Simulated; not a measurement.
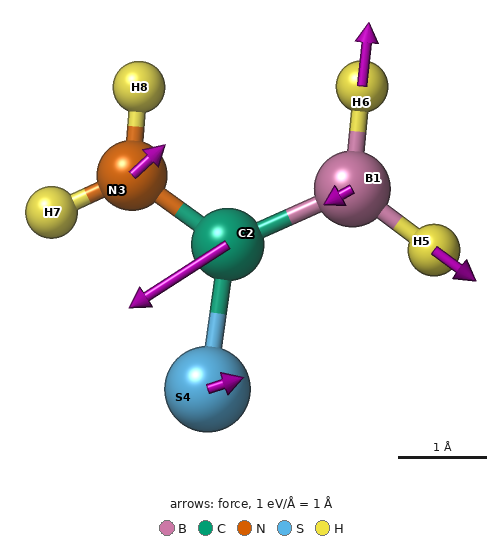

Starting geometry of CH4BNS with the computed forces as purple arrows. The picture is a ball-and-stick view, seen face on.

These are results of RKS PBE0-D4/def2-TZVP, not measurements. Settings: force threshold 0.005 eV/Å; at most 200 steps.

Is this structure relaxed? If not, where do the atoms go?

Answer. It isn't relaxed: the largest force vector, on C2, is 1.35 eV/Å. The final displacements have little in common with the starting forces (cosine between the two patterns −0.19). The atom that moves furthest after the best rigid fit is H6 (1.38 Å). Largest moves by element: H 1.38 Å, S 0.85 Å, C 0.28 Å, N 0.24 Å, B 0.21 Å. Some distances before and after: B1–S4 2.811 → 2.098 Å, C2–N3 1.347 → 1.307 Å, B1–H5 1.164 → 1.197 Å, B1–H6 1.169 → 1.197 Å. Among the angles between lasting bonds that change: B1–C2–S4 121.9° → 82.1°, B1–C2–N3 120.2° → 145.8°, N3–C2–S4 117.9° → 132.1°. Groups turn about B1–C2 by about 90°. Over 15 geometry steps the energy falls by 17.0 kcal/mol. Largest force component: 1.3 eV/Å at the start, 0.0043 eV/Å at the end.

Run time: the PBE0-D4/def2-TZVP relaxation behind this (8 atoms in its input) took 44 s on 2 threads of Arm Neoverse V2. The command was `dft run in.yaml --threads 2 --pin off --events-out ev --progress --plain --max-ram 4352MiB`. The host was shared, and the program was a development build.
